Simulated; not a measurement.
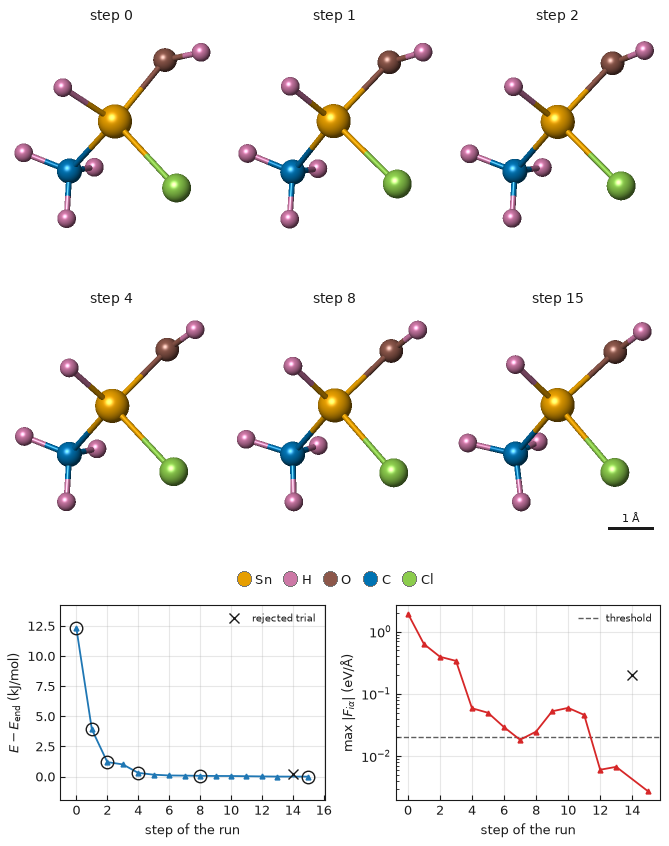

Frames of a relaxation of CH5ClOSn, marked on the history of the run. A ball-and-stick model, seen from a free direction.

The run prepares the start of a later molecular dynamics calculation, from a guessed geometry.

The calculation used RKS B3LYP-D4/def2-SVP.

Input
```yaml
crystal:
  periodic: [false, false, false]
  atoms:
    - { symbol: Sn, position_ang: [0.0, 0.0, 0.0] }
    - { symbol: H, position_ang: [0.0, 0.0, 1.74] }
    - { symbol: O, position_ang: [1.8483, 0.0, -0.6527] }
    - { symbol: H, position_ang: [2.1646, -0.9521, -0.7693] }
    - { symbol: C, position_ang: [-1.0126, 1.7544, -0.716] }
    - { symbol: H, position_ang: [-2.0653, 1.5008, -0.9603] }
    - { symbol: H, position_ang: [-0.9943, 2.5391, 0.069] }
    - { symbol: H, position_ang: [-0.5023, 2.131, -1.6269] }
    - { symbol: Cl, position_ang: [-1.1351, -1.9666, -0.8025] }
basis:
  gaussian: { orbitals: def2-SVP }
hamiltonian:
  xc: b3lyp
  dispersion: d4
relax:
  f_tol: 0.02
  max_steps: 40
```

Launched with:
```bash
dft run input.yaml --threads 2 --pin off --max-ram 3072MiB --backend cpu --events-out ev --progress --plain --runs-dir out
```

> Describe the path.

The largest moves after the best rigid fit, 0.23 Å, are those of O3 and H6. By element the largest moves are O 0.23 Å, H 0.23 Å, Cl 0.19 Å, Sn 0.08 Å, C 0.02 Å. Near-neighbour distances that change, for instance: O3–H4 1.010 → 0.967 Å, Sn1–O3 1.960 → 1.991 Å, Sn1–Cl9 2.408 → 2.381 Å, Sn1–H2 1.740 → 1.721 Å. Bond angles that change, for instance: H2–Sn1–C5 109.5° → 120.4°, O3–Sn1–C5 109.5° → 104.0°, Sn1–O3–H4 109.5° → 113.4°. Among other motions, groups turn about Sn1–O3 by about 25°. Over 14 accepted moves (15 points after the start) the energy falls by 12.3 kJ/mol. Largest force component: 2 eV/Å at the start, 0.0027 eV/Å at the end. The line search rejected the trial step at point 14 of the run, counted from 0. The forces were under the threshold at step 7 (counted from 0), but the run went on from there. From step 0 to 1: H2 moves most (0.19 Å), energy −8.38 kJ/mol. From step 1 to 2: H8 moves most (0.07 Å), energy −2.71 kJ/mol. From step 2 to 4: H4 moves most (0.12 Å), energy −0.89 kJ/mol. From step 4 to 8: H6 moves most (0.10 Å), energy −0.25 kJ/mol. From step 8 to 15: H atoms move most (0.11 Å), energy −0.07 kJ/mol.

```csv
step,"E − E(0), kJ/mol","largest force component, eV/Å",note
0,0.00,1.9501,
1,-8.38,0.6328,
2,-11.09,0.3956,
3,-11.28,0.3396,
4,-11.98,0.0589,
5,-12.14,0.0498,
6,-12.20,0.0292,
7,-12.21,0.0184,
8,-12.23,0.0248,
9,-12.24,0.0526,
10,-12.24,0.0597,
11,-12.26,0.0461,
12,-12.28,0.0061,
13,-12.29,0.0067,
14,-12.04,0.2004,rejected
15,-12.30,0.0027,
```

The B3LYP-D4/def2-SVP relaxation behind this (9 atoms in its input) took 50 s of wall time on 2 threads of Arm Neoverse V1, with a peak memory of 0.22 GiB. The host was shared, so the time is rough. The program was a development build.
